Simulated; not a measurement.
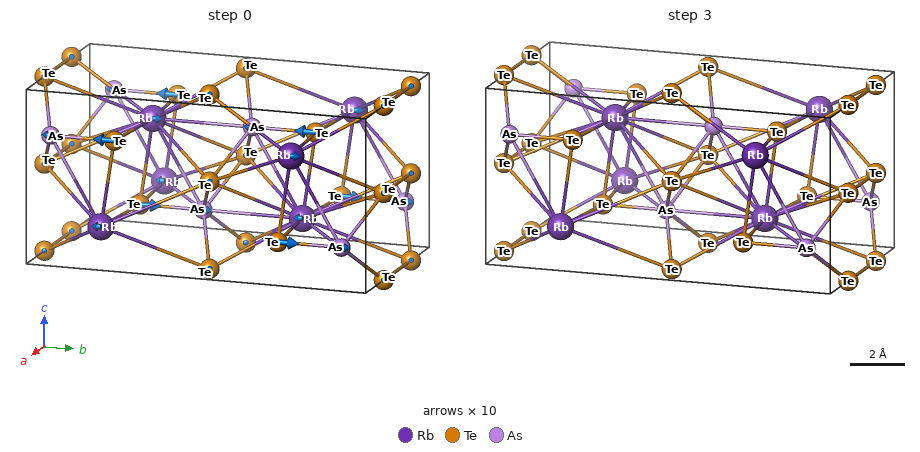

The structure of crystalline RbTe$_{3}$As (built on the SrGa3Pd-63 type type) before (left) and after (right) a relaxation, at one scale. The blue arrows give the displacements (the part carried along by the change of the cell is left out), 10 times their true length.

The picture is a ball-and-stick view of the conventional cell (2 times the calculation's cell), seen slightly off an axis. Lengths and directions refer to the drawn axes.

All numbers below come from DFT, r2SCAN+rVV10, plane waves, PAW. (plane-wave cutoff 500 eV; k-point mesh 4 × 4 × 4; occupations fermi dirac; smearing width 0.03 eV; no spin polarisation; cell and atoms relaxed; force threshold 0.01 eV/Å; at most 120 steps)

Describe what moved and what it gained.

The largest moves relative to the cell, 0.087 Å, are those of Te atoms. By element the largest moves are Te 0.087 Å, Rb 0.039 Å, As 0.034 Å. The drawn cell changes as follows: a 7.340 → 7.392 Å (+0.7 %), b 13.551 → 13.751 Å (+1.5 %), c 6.791 → 6.856 Å (+1.0 %); the volume changes by +3.2 %. Among the contacts that change: Rb–Te 4.440 → 4.536 Å, Te–Te 3.136 → 3.184 Å, As–Rb 3.948 → 3.990 Å, Rb–Te 3.681 → 3.719 Å. Among the angles between lasting bonds that change: Rb–Te–Rb 171.2° → 167.2°. The space group stays Cmcm (No. 63). Over 2 accepted moves (3 points after the start) the energy falls by 33.1 meV per cell of the calculation. Largest force component: 0.21 eV/Å at the start, 0.0083 eV/Å at the end. The pressure goes from 0.61 to −0.01 GPa. At 1 point the geometry stayed and the basis and grid were re-selected for the new cell (energy shift of 1.2 meV per cell of the calculation at most each time). The run took 120 s on 4 threads of Arm Neoverse V1, with other jobs on the host, peak memory 2.4 GiB.
